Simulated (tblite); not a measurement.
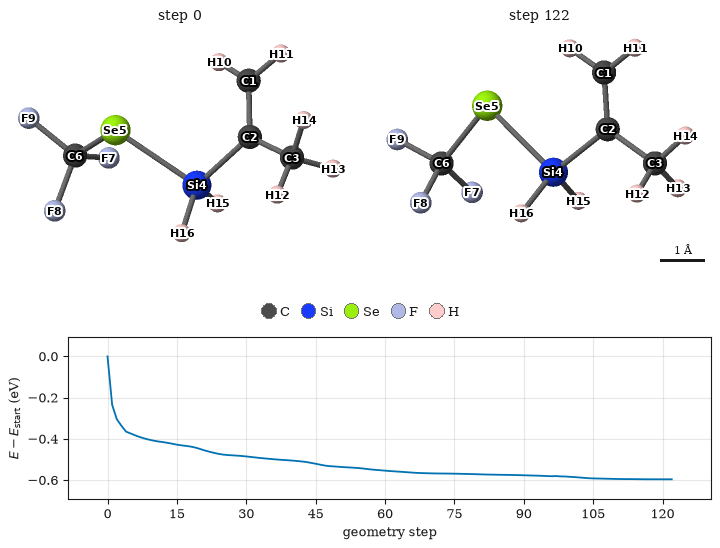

First and last geometry of a relaxation of C4H7F3SeSi, with the history of the run. A ball-and-stick model, seen at a tilt.

All numbers below come from tblite, GFN2-xTB geometry optimisation, gas phase. 

> Read the history and describe the run.

It converged. Se5 moves most after the best rigid fit: 0.93 Å. Largest moves by element: Se 0.93 Å, F 0.83 Å, H 0.83 Å, C 0.53 Å, Si 0.33 Å. Near-neighbour distances that change, for instance: C6–F9 1.397 → 1.326 Å, C2–C3 1.455 → 1.497 Å, C6–F7 1.376 → 1.338 Å, C3–H13 1.125 → 1.088 Å. Bond angles that change, for instance: Si4–Se5–C6 108.0° → 93.5°, C3–C2–Si4 122.8° → 115.5°, C2–C1–H11 115.2° → 122.4°. Among other motions, groups turn about C2–Si4 by about 35°, C2–C3 by about 30°, Si4–Se5 by about 30°. After 122 geometry steps the energy has fallen by 0.596 eV.

| step | E − E(0), eV |
| --- | --- |
| 0 | 0.0000 |
| 1 | -0.2349 |
| 2 | -0.3041 |
| 3 | -0.3362 |
| 4 | -0.3646 |
| 5 | -0.3737 |
| 6 | -0.3829 |
| 7 | -0.3910 |
| 8 | -0.3980 |
| 9 | -0.4038 |
| 10 | -0.4087 |
| 16 | -0.4313 |
| 22 | -0.4620 |
| 28 | -0.4810 |
| 34 | -0.4946 |
| 39 | -0.5035 |
| 45 | -0.5204 |
| 51 | -0.5368 |
| 57 | -0.5482 |
| 63 | -0.5588 |
| 69 | -0.5664 |
| 75 | -0.5686 |
| 81 | -0.5721 |
| 87 | -0.5747 |
| 93 | -0.5782 |
| 98 | -0.5819 |
| 104 | -0.5905 |
| 110 | -0.5942 |
| 116 | -0.5956 |
| 122 | -0.5959 |

The GFN2-xTB geometry optimisation behind this (16 atoms in its input) took 1.1 s of wall time on one thread of Arm Neoverse V1, with a peak memory of 0.18 GiB. The host was shared with other jobs.
